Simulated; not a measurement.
**Molecular dynamics, with input and output: CH$_{8}$BNS (part 2 of 3)**

The same run, continued: CH$_{8}$BNS; RKS B3LYP-D4/6-31G*. It belongs to a series of runs on one base structure; here: dynamics from the highest image of the converged band.

Geometry of the input (Å):
```
B  0.0098  0.2914  0.0832
H  -0.1753  -0.3336  1.2311
N  1.3976  0.0142  -0.3129
H  1.6046  -0.9780  -0.3964
H  1.6454  0.4578  -1.1943
C  -1.3300  0.1330  -0.7610
H  -1.4671  -0.9106  -1.0738
H  -2.2348  0.4342  -0.2185
H  -1.2773  0.7436  -1.6717
S  -0.0507  2.2559  0.8997
H  1.2578  2.2785  1.2324
H  -0.1500  0.6787  1.4446
```

### Output, continued
```
md step   101: t =    50.50 fs  T =  1351.5 K  F+E_penalty+E_count = -14170.39101764 eV  E_kin = 1.746908 eV  conserved = -14168.64410973 eV  (26 SCF iters, 3 dispersion substeps)
md step   102: t =    51.00 fs  T =  1361.4 K  F+E_penalty+E_count = -14170.40396361 eV  E_kin = 1.759777 eV  conserved = -14168.64418626 eV  (29 SCF iters, 3 dispersion substeps)
md step   103: t =    51.50 fs  T =  1369.3 K  F+E_penalty+E_count = -14170.41415601 eV  E_kin = 1.769985 eV  conserved = -14168.64417076 eV  (29 SCF iters, 3 dispersion substeps)
md step   104: t =    52.00 fs  T =  1375.8 K  F+E_penalty+E_count = -14170.42241280 eV  E_kin = 1.778344 eV  conserved = -14168.64406842 eV  (29 SCF iters, 3 dispersion substeps)
md step   105: t =    52.50 fs  T =  1382.4 K  F+E_penalty+E_count = -14170.43080143 eV  E_kin = 1.786871 eV  conserved = -14168.64393025 eV  (29 SCF iters, 3 dispersion substeps)
md step   106: t =    53.00 fs  T =  1391.0 K  F+E_penalty+E_count = -14170.44182389 eV  E_kin = 1.797994 eV  conserved = -14168.64382989 eV  (28 SCF iters, 3 dispersion substeps)
md step   107: t =    53.50 fs  T =  1402.9 K  F+E_penalty+E_count = -14170.45725162 eV  E_kin = 1.813418 eV  conserved = -14168.64383376 eV  (29 SCF iters, 3 dispersion substeps)
md step   108: t =    54.00 fs  T =  1418.2 K  F+E_penalty+E_count = -14170.47709050 eV  E_kin = 1.833119 eV  conserved = -14168.64397156 eV  (28 SCF iters, 3 dispersion substeps)
md step   109: t =    54.50 fs  T =  1435.0 K  F+E_penalty+E_count = -14170.49913017 eV  E_kin = 1.854913 eV  conserved = -14168.64421731 eV  (29 SCF iters, 3 dispersion substeps)
md step   110: t =    55.00 fs  T =  1450.5 K  F+E_penalty+E_count = -14170.51937256 eV  E_kin = 1.874883 eV  conserved = -14168.64448934 eV  (28 SCF iters, 3 dispersion substeps)
md step   111: t =    55.50 fs  T =  1461.1 K  F+E_penalty+E_count = -14170.53332419 eV  E_kin = 1.888646 eV  conserved = -14168.64467791 eV  (29 SCF iters, 3 dispersion substeps)
md step   112: t =    56.00 fs  T =  1464.5 K  F+E_penalty+E_count = -14170.53770347 eV  E_kin = 1.893007 eV  conserved = -14168.64469618 eV  (29 SCF iters, 3 dispersion substeps)
md step   113: t =    56.50 fs  T =  1460.0 K  F+E_penalty+E_count = -14170.53178244 eV  E_kin = 1.887252 eV  conserved = -14168.64453011 eV  (29 SCF iters, 3 dispersion substeps)
md step   114: t =    57.00 fs  T =  1449.3 K  F+E_penalty+E_count = -14170.51763079 eV  E_kin = 1.873380 eV  conserved = -14168.64425100 eV  (29 SCF iters, 3 dispersion substeps)
md step   115: t =    57.50 fs  T =  1435.2 K  F+E_penalty+E_count = -14170.49907434 eV  E_kin = 1.855095 eV  conserved = -14168.64397885 eV  (29 SCF iters, 3 dispersion substeps)
md step   116: t =    58.00 fs  T =  1420.5 K  F+E_penalty+E_count = -14170.47995329 eV  E_kin = 1.836142 eV  conserved = -14168.64381143 eV  (28 SCF iters, 3 dispersion substeps)
md step   117: t =    58.50 fs  T =  1407.2 K  F+E_penalty+E_count = -14170.46269006 eV  E_kin = 1.818908 eV  conserved = -14168.64378228 eV  (28 SCF iters, 3 dispersion substeps)
md step   118: t =    59.00 fs  T =  1395.6 K  F+E_penalty+E_count = -14170.44779965 eV  E_kin = 1.803936 eV  conserved = -14168.64386389 eV  (28 SCF iters, 3 dispersion substeps)
md step   119: t =    59.50 fs  T =  1385.0 K  F+E_penalty+E_count = -14170.43429950 eV  E_kin = 1.790303 eV  conserved = -14168.64399685 eV  (29 SCF iters, 3 dispersion substeps)
md step   120: t =    60.00 fs  T =  1374.3 K  F+E_penalty+E_count = -14170.42056387 eV  E_kin = 1.776443 eV  conserved = -14168.64412079 eV  (26 SCF iters, 3 dispersion substeps)
md step   121: t =    60.50 fs  T =  1362.4 K  F+E_penalty+E_count = -14170.40519291 eV  E_kin = 1.761009 eV  conserved = -14168.64418428 eV  (29 SCF iters, 3 dispersion substeps)
md step   122: t =    61.00 fs  T =  1348.9 K  F+E_penalty+E_count = -14170.38771057 eV  E_kin = 1.743553 eV  conserved = -14168.64415750 eV  (29 SCF iters, 3 dispersion substeps)
md step   123: t =    61.50 fs  T =  1334.4 K  F+E_penalty+E_count = -14170.36893052 eV  E_kin = 1.724884 eV  conserved = -14168.64404613 eV  (29 SCF iters, 3 dispersion substeps)
md step   124: t =    62.00 fs  T =  1320.5 K  F+E_penalty+E_count = -14170.35079377 eV  E_kin = 1.706894 eV  conserved = -14168.64390002 eV  (29 SCF iters, 3 dispersion substeps)
md step   125: t =    62.50 fs  T =  1308.8 K  F+E_penalty+E_count = -14170.33557809 eV  E_kin = 1.691782 eV  conserved = -14168.64379587 eV  (29 SCF iters, 3 dispersion substeps)
md step   126: t =    63.00 fs  T =  1300.4 K  F+E_penalty+E_count = -14170.32474643 eV  E_kin = 1.680950 eV  conserved = -14168.64379624 eV  (29 SCF iters, 3 dispersion substeps)
md step   127: t =    63.50 fs  T =  1295.2 K  F+E_penalty+E_count = -14170.31804885 eV  E_kin = 1.674140 eV  conserved = -14168.64390852 eV  (29 SCF iters, 3 dispersion substeps)
md step   128: t =    64.00 fs  T =  1291.5 K  F+E_penalty+E_count = -14170.31343721 eV  E_kin = 1.669355 eV  conserved = -14168.64408219 eV  (28 SCF iters, 3 dispersion substeps)
md step   129: t =    64.50 fs  T =  1287.0 K  F+E_penalty+E_count = -14170.30782152 eV  E_kin = 1.663576 eV  conserved = -14168.64424534 eV  (29 SCF iters, 3 dispersion substeps)
md step   130: t =    65.00 fs  T =  1279.5 K  F+E_penalty+E_count = -14170.29817665 eV  E_kin = 1.653841 eV  conserved = -14168.64433525 eV  (26 SCF iters, 3 dispersion substeps)
md step   131: t =    65.50 fs  T =  1267.4 K  F+E_penalty+E_count = -14170.28255003 eV  E_kin = 1.638243 eV  conserved = -14168.64430693 eV  (26 SCF iters, 3 dispersion substeps)
md step   132: t =    66.00 fs  T =  1250.7 K  F+E_penalty+E_count = -14170.26081253 eV  E_kin = 1.616670 eV  conserved = -14168.64414266 eV  (26 SCF iters, 3 dispersion substeps)
md step   133: t =    66.50 fs  T =  1230.9 K  F+E_penalty+E_count = -14170.23496567 eV  E_kin = 1.591088 eV  conserved = -14168.64387728 eV  (26 SCF iters, 3 dispersion substeps)
md step   134: t =    67.00 fs  T =  1210.8 K  F+E_penalty+E_count = -14170.20863874 eV  E_kin = 1.565032 eV  conserved = -14168.64360628 eV  (26 SCF iters, 3 dispersion substeps)
md step   135: t =    67.50 fs  T =  1193.1 K  F+E_penalty+E_count = -14170.18567476 eV  E_kin = 1.542228 eV  conserved = -14168.64344634 eV  (26 SCF iters, 3 dispersion substeps)
md step   136: t =    68.00 fs  T =  1179.7 K  F+E_penalty+E_count = -14170.16838663 eV  E_kin = 1.524918 eV  conserved = -14168.64346900 eV  (29 SCF iters, 3 dispersion substeps)
md step   137: t =    68.50 fs  T =  1170.4 K  F+E_penalty+E_count = -14170.15646575 eV  E_kin = 1.512810 eV  conserved = -14168.64365617 eV  (29 SCF iters, 3 dispersion substeps)
md step   138: t =    69.00 fs  T =  1163.0 K  F+E_penalty+E_count = -14170.14720898 eV  E_kin = 1.503299 eV  conserved = -14168.64391035 eV  (29 SCF iters, 3 dispersion substeps)
md step   139: t =    69.50 fs  T =  1154.9 K  F+E_penalty+E_count = -14170.13694879 eV  E_kin = 1.492844 eV  conserved = -14168.64410454 eV  (26 SCF iters, 3 dispersion substeps)
md step   140: t =    70.00 fs  T =  1144.1 K  F+E_penalty+E_count = -14170.12295827 eV  E_kin = 1.478819 eV  conserved = -14168.64413918 eV  (29 SCF iters, 3 dispersion substeps)
md step   141: t =    70.50 fs  T =  1130.3 K  F+E_penalty+E_count = -14170.10496957 eV  E_kin = 1.460989 eV  conserved = -14168.64398083 eV  (29 SCF iters, 3 dispersion substeps)
md step   142: t =    71.00 fs  T =  1115.6 K  F+E_penalty+E_count = -14170.08566306 eV  E_kin = 1.441981 eV  conserved = -14168.64368228 eV  (29 SCF iters, 3 dispersion substeps)
md step   143: t =    71.50 fs  T =  1103.5 K  F+E_penalty+E_count = -14170.06981943 eV  E_kin = 1.426447 eV  conserved = -14168.64337255 eV  (29 SCF iters, 3 dispersion substeps)
md step   144: t =    72.00 fs  T =  1097.9 K  F+E_penalty+E_count = -14170.06232170 eV  E_kin = 1.419121 eV  conserved = -14168.64320082 eV  (29 SCF iters, 3 dispersion substeps)
md step   145: t =    72.50 fs  T =  1100.6 K  F+E_penalty+E_count = -14170.06586856 eV  E_kin = 1.422614 eV  conserved = -14168.64325479 eV  (29 SCF iters, 3 dispersion substeps)
md step   146: t =    73.00 fs  T =  1111.0 K  F+E_penalty+E_count = -14170.07963583 eV  E_kin = 1.436125 eV  conserved = -14168.64351091 eV  (29 SCF iters, 3 dispersion substeps)
md step   147: t =    73.50 fs  T =  1126.2 K  F+E_penalty+E_count = -14170.09963331 eV  E_kin = 1.455777 eV  conserved = -14168.64385601 eV  (29 SCF iters, 3 dispersion substeps)
md step   148: t =    74.00 fs  T =  1142.1 K  F+E_penalty+E_count = -14170.12044090 eV  E_kin = 1.476282 eV  conserved = -14168.64415863 eV  (30 SCF iters, 3 dispersion substeps)
md step   149: t =    74.50 fs  T =  1155.0 K  F+E_penalty+E_count = -14170.13726302 eV  E_kin = 1.492934 eV  conserved = -14168.64432891 eV  (29 SCF iters, 3 dispersion substeps)
md step   150: t =    75.00 fs  T =  1162.8 K  F+E_penalty+E_count = -14170.14737462 eV  E_kin = 1.503038 eV  conserved = -14168.64433645 eV  (29 SCF iters, 3 dispersion substeps)
md step   151: t =    75.50 fs  T =  1165.4 K  F+E_penalty+E_count = -14170.15061598 eV  E_kin = 1.506408 eV  conserved = -14168.64420797 eV  (29 SCF iters, 3 dispersion substeps)
md step   152: t =    76.00 fs  T =  1164.3 K  F+E_penalty+E_count = -14170.14896355 eV  E_kin = 1.504948 eV  conserved = -14168.64401580 eV  (30 SCF iters, 3 dispersion substeps)
md step   153: t =    76.50 fs  T =  1161.6 K  F+E_penalty+E_count = -14170.14538553 eV  E_kin = 1.501533 eV  conserved = -14168.64385299 eV  (29 SCF iters, 3 dispersion substeps)
md step   154: t =    77.00 fs  T =  1159.4 K  F+E_penalty+E_count = -14170.14239308 eV  E_kin = 1.498600 eV  conserved = -14168.64379278 eV  (29 SCF iters, 3 dispersion substeps)
md step   155: t =    77.50 fs  T =  1158.2 K  F+E_penalty+E_count = -14170.14092555 eV  E_kin = 1.497078 eV  conserved = -14168.64384765 eV  (29 SCF iters, 3 dispersion substeps)
md step   156: t =    78.00 fs  T =  1157.5 K  F+E_penalty+E_count = -14170.14016124 eV  E_kin = 1.496197 eV  conserved = -14168.64396430 eV  (30 SCF iters, 3 dispersion substeps)
md step   157: t =    78.50 fs  T =  1156.0 K  F+E_penalty+E_count = -14170.13830570 eV  E_kin = 1.494240 eV  conserved = -14168.64406559 eV  (27 SCF iters, 3 dispersion substeps)
md step   158: t =    79.00 fs  T =  1152.4 K  F+E_penalty+E_count = -14170.13373615 eV  E_kin = 1.489629 eV  conserved = -14168.64410704 eV  (29 SCF iters, 3 dispersion substeps)
md step   159: t =    79.50 fs  T =  1146.2 K  F+E_penalty+E_count = -14170.12568113 eV  E_kin = 1.481584 eV  conserved = -14168.64409760 eV  (29 SCF iters, 3 dispersion substeps)
md step   160: t =    80.00 fs  T =  1137.3 K  F+E_penalty+E_count = -14170.11412086 eV  E_kin = 1.470049 eV  conserved = -14168.64407216 eV  (29 SCF iters, 3 dispersion substeps)
md step   161: t =    80.50 fs  T =  1125.8 K  F+E_penalty+E_count = -14170.09931619 eV  E_kin = 1.455270 eV  conserved = -14168.64404623 eV  (29 SCF iters, 3 dispersion substeps)
md step   162: t =    81.00 fs  T =  1112.2 K  F+E_penalty+E_count = -14170.08159374 eV  E_kin = 1.437586 eV  conserved = -14168.64400749 eV  (30 SCF iters, 3 dispersion substeps)
md step   163: t =    81.50 fs  T =  1096.7 K  F+E_penalty+E_count = -14170.06152873 eV  E_kin = 1.417588 eV  conserved = -14168.64394068 eV  (30 SCF iters, 3 dispersion substeps)
md step   164: t =    82.00 fs  T =  1080.3 K  F+E_penalty+E_count = -14170.04018819 eV  E_kin = 1.396345 eV  conserved = -14168.64384353 eV  (29 SCF iters, 3 dispersion substeps)
md step   165: t =    82.50 fs  T =  1064.1 K  F+E_penalty+E_count = -14170.01915308 eV  E_kin = 1.375425 eV  conserved = -14168.64372783 eV  (30 SCF iters, 3 dispersion substeps)
md step   166: t =    83.00 fs  T =  1049.6 K  F+E_penalty+E_count = -14170.00031749 eV  E_kin = 1.356709 eV  conserved = -14168.64360896 eV  (30 SCF iters, 3 dispersion substeps)
md step   167: t =    83.50 fs  T =  1038.3 K  F+E_penalty+E_count = -14169.98560730 eV  E_kin = 1.342103 eV  conserved = -14168.64350416 eV  (30 SCF iters, 3 dispersion substeps)
md step   168: t =    84.00 fs  T =  1031.4 K  F+E_penalty+E_count = -14169.97667831 eV  E_kin = 1.333246 eV  conserved = -14168.64343194 eV  (30 SCF iters, 3 dispersion substeps)
md step   169: t =    84.50 fs  T =  1029.9 K  F+E_penalty+E_count = -14169.97463009 eV  E_kin = 1.331226 eV  conserved = -14168.64340403 eV  (30 SCF iters, 3 dispersion substeps)
md step   170: t =    85.00 fs  T =  1033.9 K  F+E_penalty+E_count = -14169.97985229 eV  E_kin = 1.336437 eV  conserved = -14168.64341574 eV  (29 SCF iters, 3 dispersion substeps)
md step   171: t =    85.50 fs  T =  1043.4 K  F+E_penalty+E_count = -14169.99212119 eV  E_kin = 1.348670 eV  conserved = -14168.64345145 eV  (29 SCF iters, 3 dispersion substeps)
md step   172: t =    86.00 fs  T =  1057.8 K  F+E_penalty+E_count = -14170.01084471 eV  E_kin = 1.367339 eV  conserved = -14168.64350604 eV  (29 SCF iters, 3 dispersion substeps)
md step   173: t =    86.50 fs  T =  1076.5 K  F+E_penalty+E_count = -14170.03512844 eV  E_kin = 1.391527 eV  conserved = -14168.64360141 eV  (29 SCF iters, 3 dispersion substeps)
md step   174: t =    87.00 fs  T =  1098.3 K  F+E_penalty+E_count = -14170.06345555 eV  E_kin = 1.419688 eV  conserved = -14168.64376732 eV  (29 SCF iters, 3 dispersion substeps)
md step   175: t =    87.50 fs  T =  1121.2 K  F+E_penalty+E_count = -14170.09328431 eV  E_kin = 1.449290 eV  conserved = -14168.64399451 eV  (29 SCF iters, 3 dispersion substeps)
md step   176: t =    88.00 fs  T =  1142.7 K  F+E_penalty+E_count = -14170.12123131 eV  E_kin = 1.477019 eV  conserved = -14168.64421222 eV  (25 SCF iters, 3 dispersion substeps)
md step   177: t =    88.50 fs  T =  1160.3 K  F+E_penalty+E_count = -14170.14415372 eV  E_kin = 1.499831 eV  conserved = -14168.64432281 eV  (29 SCF iters, 3 dispersion substeps)
md step   178: t =    89.00 fs  T =  1173.1 K  F+E_penalty+E_count = -14170.16061485 eV  E_kin = 1.516348 eV  conserved = -14168.64426677 eV  (29 SCF iters, 3 dispersion substeps)
md step   179: t =    89.50 fs  T =  1181.9 K  F+E_penalty+E_count = -14170.17175955 eV  E_kin = 1.527695 eV  conserved = -14168.64406468 eV  (29 SCF iters, 3 dispersion substeps)
md step   180: t =    90.00 fs  T =  1189.2 K  F+E_penalty+E_count = -14170.18096747 eV  E_kin = 1.537159 eV  conserved = -14168.64380882 eV  (29 SCF iters, 3 dispersion substeps)
md step   181: t =    90.50 fs  T =  1198.2 K  F+E_penalty+E_count = -14170.19240627 eV  E_kin = 1.548789 eV  conserved = -14168.64361744 eV  (29 SCF iters, 3 dispersion substeps)
md step   182: t =    91.00 fs  T =  1211.2 K  F+E_penalty+E_count = -14170.20918110 eV  E_kin = 1.565600 eV  conserved = -14168.64358084 eV  (30 SCF iters, 3 dispersion substeps)
md step   183: t =    91.50 fs  T =  1228.7 K  F+E_penalty+E_count = -14170.23192487 eV  E_kin = 1.588204 eV  conserved = -14168.64372120 eV  (30 SCF iters, 3 dispersion substeps)
md step   184: t =    92.00 fs  T =  1249.0 K  F+E_penalty+E_count = -14170.25845304 eV  E_kin = 1.614471 eV  conserved = -14168.64398213 eV  (29 SCF iters, 3 dispersion substeps)
md step   185: t =    92.50 fs  T =  1269.1 K  F+E_penalty+E_count = -14170.28464483 eV  E_kin = 1.640394 eV  conserved = -14168.64425115 eV  (29 SCF iters, 3 dispersion substeps)
md step   186: t =    93.00 fs  T =  1285.6 K  F+E_penalty+E_count = -14170.30619968 eV  E_kin = 1.661794 eV  conserved = -14168.64440547 eV  (29 SCF iters, 3 dispersion substeps)
md step   187: t =    93.50 fs  T =  1296.7 K  F+E_penalty+E_count = -14170.32054295 eV  E_kin = 1.676177 eV  conserved = -14168.64436548 eV  (29 SCF iters, 3 dispersion substeps)
md step   188: t =    94.00 fs  T =  1302.7 K  F+E_penalty+E_count = -14170.32805156 eV  E_kin = 1.683918 eV  conserved = -14168.64413357 eV  (29 SCF iters, 3 dispersion substeps)
md step   189: t =    94.50 fs  T =  1306.1 K  F+E_penalty+E_count = -14170.33202693 eV  E_kin = 1.688234 eV  conserved = -14168.64379257 eV  (29 SCF iters, 3 dispersion substeps)
md step   190: t =    95.00 fs  T =  1310.5 K  F+E_penalty+E_count = -14170.33744090 eV  E_kin = 1.693973 eV  conserved = -14168.64346780 eV  (29 SCF iters, 3 dispersion substeps)
md step   191: t =    95.50 fs  T =  1319.7 K  F+E_penalty+E_count = -14170.34906816 eV  E_kin = 1.705797 eV  conserved = -14168.64327096 eV  (29 SCF iters, 3 dispersion substeps)
md step   192: t =    96.00 fs  T =  1335.7 K  F+E_penalty+E_count = -14170.36983340 eV  E_kin = 1.726570 eV  conserved = -14168.64326384 eV  (29 SCF iters, 3 dispersion substeps)
md step   193: t =    96.50 fs  T =  1358.9 K  F+E_penalty+E_count = -14170.39993866 eV  E_kin = 1.756495 eV  conserved = -14168.64344337 eV  (29 SCF iters, 3 dispersion substeps)
md step   194: t =    97.00 fs  T =  1387.3 K  F+E_penalty+E_count = -14170.43696850 eV  E_kin = 1.793222 eV  conserved = -14168.64374664 eV  (26 SCF iters, 3 dispersion substeps)
md step   195: t =    97.50 fs  T =  1417.9 K  F+E_penalty+E_count = -14170.47685328 eV  E_kin = 1.832776 eV  conserved = -14168.64407760 eV  (28 SCF iters, 3 dispersion substeps)
md step   196: t =    98.00 fs  T =  1447.4 K  F+E_penalty+E_count = -14170.51528682 eV  E_kin = 1.870942 eV  conserved = -14168.64434443 eV  (28 SCF iters, 3 dispersion substeps)
md step   197: t =    98.50 fs  T =  1473.4 K  F+E_penalty+E_count = -14170.54904700 eV  E_kin = 1.904554 eV  conserved = -14168.64449276 eV  (28 SCF iters, 3 dispersion substeps)
md step   198: t =    99.00 fs  T =  1494.8 K  F+E_penalty+E_count = -14170.57673883 eV  E_kin = 1.932217 eV  conserved = -14168.64452159 eV  (28 SCF iters, 3 dispersion substeps)
md step   199: t =    99.50 fs  T =  1511.9 K  F+E_penalty+E_count = -14170.59874682 eV  E_kin = 1.954273 eV  conserved = -14168.64447406 eV  (28 SCF iters, 3 dispersion substeps)
these checks for a lower state are left out or cut short: starts, cluster_reference, orbital_swaps, neighbouring_geometries, increment
939 factors; integrals over basis functions are off by at most 1.2e-3 eV
mean field -14170.31070740 eV, -520.7493135153 hartree, gradient 7.0e-6 eV, S^2 0.000000; 0 other end points of the search recorded, 0 dependent functions left out
the calculation of the forces begins
reference -14170.31101744 eV, -520.7493249090 hartree; 21, 21 occupied and 59, 59 virtual orbitals, 939 factors
939 factors; integrals over basis functions are off by at most 1.2e-3 eV
mean field evaluation 1472: about -14162.0344 eV, gradient 6.2e1 eV
mean field -14170.31070740 eV, -520.7493135153 hartree, gradient 7.0e-6 eV, S^2 0.000000; 1 other end points of the search recorded, 0 dependent functions left out
the calculation of the forces begins
reference -14170.31101744 eV, -520.7493249090 hartree; 21, 21 occupied and 59, 59 virtual orbitals, 939 factors
md step   200: t =   100.00 fs  T =  1525.7 K  F+E_penalty+E_count = -14170.61654330 eV  E_kin = 1.972135 eV  conserved = -14168.64440825 eV  (26 SCF iters, 3 dispersion substeps)
```

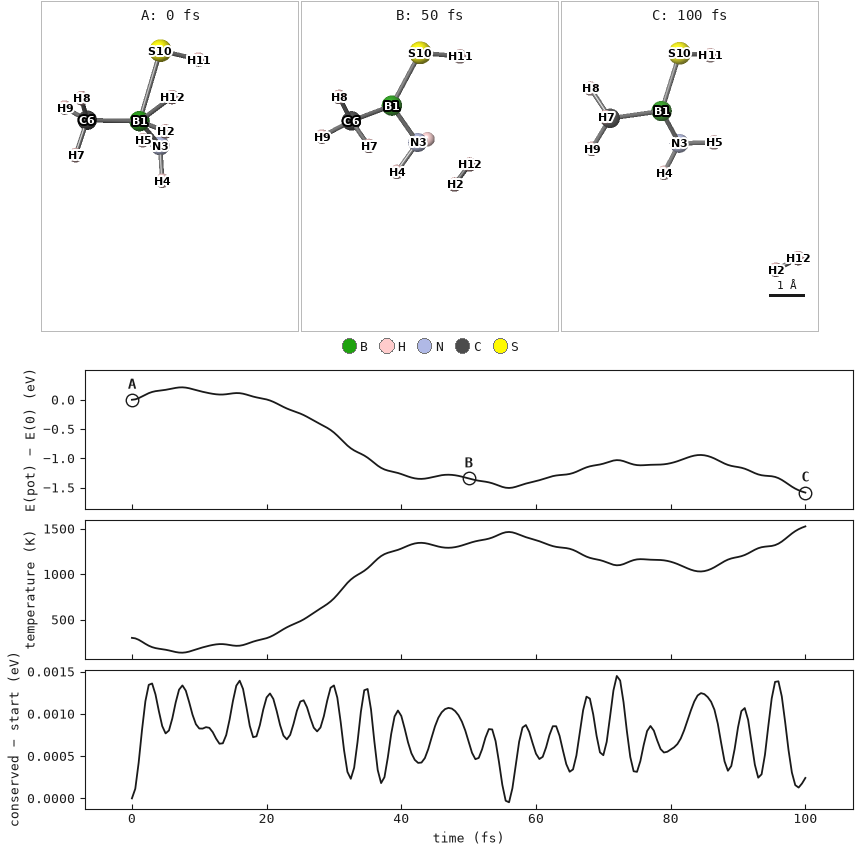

Frames of the molecular dynamics (ball-and-stick, seen at a tilt) above the curves, on which the letters mark them. The trajectory kept here has 201 frames over 100 fs. The temperature starts at 300 K, ranges from 137 to 1526 K and averages 1250 K over the second half. The potential energy ends 1.584 eV below its first value. The conserved quantity stays within 0.0015 eV. After an unweighted best fit of the last frame on the first, the root-mean-square displacement is 2.63 Å, and H12 has moved furthest (5.71 Å).

The B3LYP-D4/6-31G* dynamics run behind this (12 atoms in its input) took 6.8 min on 2 threads of Arm Neoverse V1, with a peak memory of 0.16 GiB. The command was `dft run input.yaml --threads 2 --pin off --max-ram 3072MiB --backend cpu --events-out ev --progress --plain --runs-dir out`. The host was shared, so the time is rough. The program was a development build.
